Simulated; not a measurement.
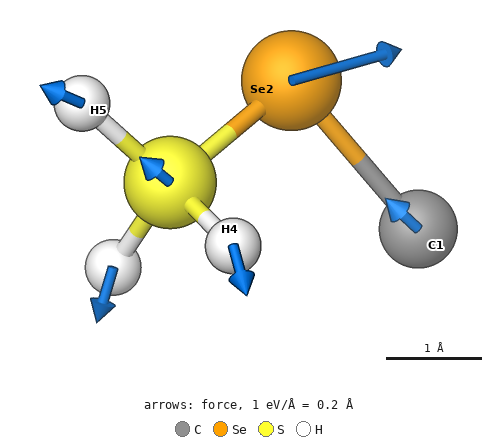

Starting geometry of CH₃SSe (charge −1) with the computed forces as blue arrows. The picture is a ball-and-stick view, seen at a tilt.

Method: RKS PBE-D4/def2-SVPD.

Input
```yaml
crystal:
  periodic: [false, false, false]
  atoms:
    - {symbol: C, position_ang: [1.073052, -1.919151, 1.295578]}
    - {symbol: Se, position_ang: [1.389417, 0.066843, 0.439696]}
    - {symbol: S, position_ang: [-0.375422, 0.415555, -0.329072]}
    - {symbol: H, position_ang: [-1.307473, 0.386110, 0.660885]}
    - {symbol: H, position_ang: [-0.356717, 1.639868, -0.920940]}
    - {symbol: H, position_ang: [-0.659708, -0.546373, -1.247482]}
basis:
  gaussian: {orbitals: def2-SVPD}
total_charge: -1
hamiltonian: {xc: pbe, dispersion: d4}
relax: {f_tol: 0.03, max_steps: 250}
```

Run as
```bash
dft run in.yaml --threads 2 --pin off --events-out ev --progress --plain --max-ram 4352MiB
```

### Is this structure relaxed? If not, where do the atoms go?

It isn't relaxed: the largest force vector, on Se2, is 7.44 eV/Å. The final displacements follow the starting forces only in part (cosine between the two patterns 0.33). The largest move after the best rigid fit is that of C1, 2.20 Å. By element the largest moves are C 2.20 Å, H 1.32 Å, S 0.92 Å, Se 0.51 Å. Among the contacts that change: C1–H4 3.374 → 1.106 Å, C1–S3 3.192 → 1.876 Å, Se2–S3 1.956 → 3.246 Å, S3–H4 1.360 → 2.436 Å. New bonds form: C1–H4 (3.37 → 1.11 Å), C1–H6 (3.37 → 1.11 Å), C1–S3 (3.19 → 1.88 Å). Bonds break: S3–H4 (1.36 → 2.44 Å), S3–H6 (1.36 → 2.40 Å), Se2–S3 (1.96 → 3.25 Å). Over 42 accepted moves (43 points after the start) the energy falls by 1220.4 kJ/mol. The largest force component goes from 5.5 to 0.025 eV/Å. The line search rejected the trial step at point 40 of the run, counted from 0. The run took about 2.5 core-minutes on a shared host.

Hardware: 2 threads of Intel Xeon at 2.3 GHz. The machine was shared with other jobs. The program was a development build.
